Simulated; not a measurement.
Run report: SiH, geometry relaxation

The run: geometry relaxation of SiH, multiplicity 2. Method and program: r2SCAN/6-31G*, UKS.

The geometry comes from this level: PBE0-D4/def2-TZVP. Figures and captions count atoms from 1; the log counts them from 0 in places.

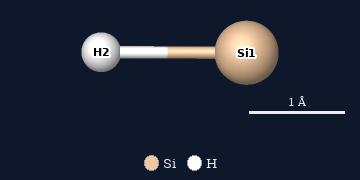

**Figure 1.** The structure as given in the input (ball-and-stick view, seen on its broad side; atoms are numbered from 1 in the order of the input). Bond lengths as drawn: H–Si 1.53 Å.

## Input
```yaml
crystal:
  periodic: [false, false, false]
  atoms:
    - {symbol: Si, position_ang: [0.000000, 0.000000, -0.007580]}
    - {symbol: H, position_ang: [-0.000000, -0.000000, 1.524140]}
basis:
  gaussian:
    orbitals: "6-31G*"
    final_grid:
      core_spheres: 4
      valence_spheres: 3
      degree: 11
magnetization:
  spin_polarized: true
  initial_magnetization: 1
relax:
  f_tol: 0.002
hamiltonian:
  xc: r2scan
```

Run on 1 thread of Arm Neoverse V1, 24 GiB of memory available, shared host.

Run as:
```bash
dft run run.yaml --threads 1 --pin off --max-ram 3480MiB --events-out events.jsonl --progress --plain --runs-dir runs
```

## The program's output
```
The last accepted step is kept in runs//last_step.txt (removed where the run ends without a failure and the disk answers)
Functional definition: r2SCAN
  name "r2SCAN"
  parameter k0 = 0.174
  parameter k1 = 0.065
  parameter a1 = 4.9479
  exchange = r2scan_x(k0 = k0, k1 = k1, a1 = a1)
  correlation = r2scan_c
205 factors; integrals over basis functions are off by at most 4.0e-4 eV
mean field evaluation 1: about -7889.2633 eV, gradient 4.5e0 eV
mean field evaluation 2: about -7889.4103 eV, gradient 2.1e0 eV
mean field evaluation 4: about -7889.4590 eV, gradient 1.4e-1 eV
mean field evaluation 8: about -7889.4473 eV, gradient 5.0e-3 eV
mean field evaluation 16: about -7889.3273 eV, gradient 3.4e0 eV
mean field evaluation 32: about -7889.4473 eV, gradient 1.2e-5 eV
mean field -7889.44729756 eV, -289.9318405260 hartree, gradient 1.2e-5 eV, S^2 0.755686; 3 other end points of the search recorded, 0 dependent functions left out
the calculation of the forces begins
reference -7889.44730183 eV, -289.9318406827 hartree; 8, 7 occupied and 13, 14 virtual orbitals, 205 factors
relax step   1: F+E_penalty+E_count = -7889.44729756 eV  Δ(F+E_penalty+E_count) = +0.000e0 eV  max|allowed force component| = 2.425e-2 eV/Å  Δτ_max = 0.0000 Å  (65 SCF iters, accepted)
these checks for a lower state are left out or cut short: starts, cluster_reference, orbital_swaps, neighbouring_geometries, increment
205 factors; integrals over basis functions are off by at most 4.0e-4 eV
mean field -7889.44731488 eV, -289.9318411625 hartree, gradient 8.2e-6 eV, S^2 0.755686; 0 other end points of the search recorded, 0 dependent functions left out
the calculation of the forces begins
reference -7889.44731915 eV, -289.9318413192 hartree; 8, 7 occupied and 13, 14 virtual orbitals, 205 factors
relax step   2: F+E_penalty+E_count = -7889.44731488 eV  Δ(F+E_penalty+E_count) = -1.732e-5 eV  max|allowed force component| = 4.443e-3 eV/Å  Δτ_max = 0.0006 Å  (29 SCF iters, accepted)
these checks for a lower state are left out or cut short: starts, cluster_reference, orbital_swaps, neighbouring_geometries, increment
205 factors; integrals over basis functions are off by at most 4.0e-4 eV
mean field -7889.44731549 eV, -289.9318411848 hartree, gradient 8.2e-6 eV, S^2 0.755686; 0 other end points of the search recorded, 0 dependent functions left out
the calculation of the forces begins
reference -7889.44731975 eV, -289.9318413414 hartree; 8, 7 occupied and 13, 14 virtual orbitals, 205 factors
relax step   3: F+E_penalty+E_count = -7889.44731549 eV  Δ(F+E_penalty+E_count) = -6.051e-7 eV  max|allowed force component| = 9.462e-6 eV/Å  Δτ_max = 0.0001 Å  (28 SCF iters, accepted)
205 factors; integrals over basis functions are off by at most 4.0e-4 eV
mean field evaluation 64: about -7889.3273 eV, gradient 3.4e0 eV
```

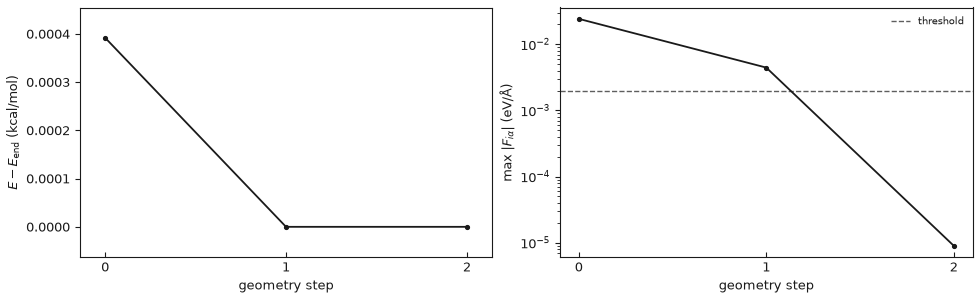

**Figure 2.** Progress of the relaxation, step by step (the first geometry is step 0 here and step 1 in the log). After 2 geometry steps the energy has fallen by next to nothing (0.0 kcal/mol). Largest force component: 0.024 eV/Å at the start, under 0.0001 eV/Å at the end. The atoms keep their places after the best rigid fit (all moves are under 0.005 Å).

```
mean field -7889.44731549 eV, -289.9318411848 hartree, gradient 8.2e-6 eV, S^2 0.755686; 5 other end points of the search recorded, 0 dependent functions left out
the calculation of the forces begins
reference -7889.44731975 eV, -289.9318413414 hartree; 8, 7 occupied and 13, 14 virtual orbitals, 205 factors
Total energy: -7889.44731975 eV, -289.9318413414 hartree
Atom 0 at     0.000000     0.000000    -0.008320 Å, force    -0.000000     0.000000    -0.000009 eV/Å
Atom 1 at    -0.000000    -0.000000     1.524880 Å, force     0.000000     0.000000     0.000009 eV/Å
Dipole moment:     0.000000     0.000000     0.097503 e Å
```

## Trajectory as extended XYZ (Å, eV, eV/Å), 3 frames, from step=1 to step=3
```
2
Properties=species:S:1:pos:R:3:forces:R:3 step=1 energy=-7889.44730
Si    0.0000    0.0000   -0.0076    0.0000   0.0000  -0.0243
H     0.0000    0.0000    1.5241    0.0000   0.0000   0.0243
2
Properties=species:S:1:pos:R:3:forces:R:3 step=2 energy=-7889.44732
Si    0.0000    0.0000   -0.0082    0.0000   0.0000  -0.0044
H     0.0000    0.0000    1.5247    0.0000   0.0000   0.0044
2
Properties=species:S:1:pos:R:3:forces:R:3 step=3 energy=-7889.44732
Si    0.0000    0.0000   -0.0083    0.0000   0.0000   0.0000
H     0.0000    0.0000    1.5249    0.0000   0.0000   0.0000
```

## Results in brief

```tsv
quantity	value
outcome	converged
total energy	−289.931841 hartree
basis functions	21
largest force	0.000 eV/Å
⟨S²⟩	0.756
SCF solution under orbital rotations	stable
dipole moment	0.47 D
wall time	2 s
peak memory	0.093 GiB
```
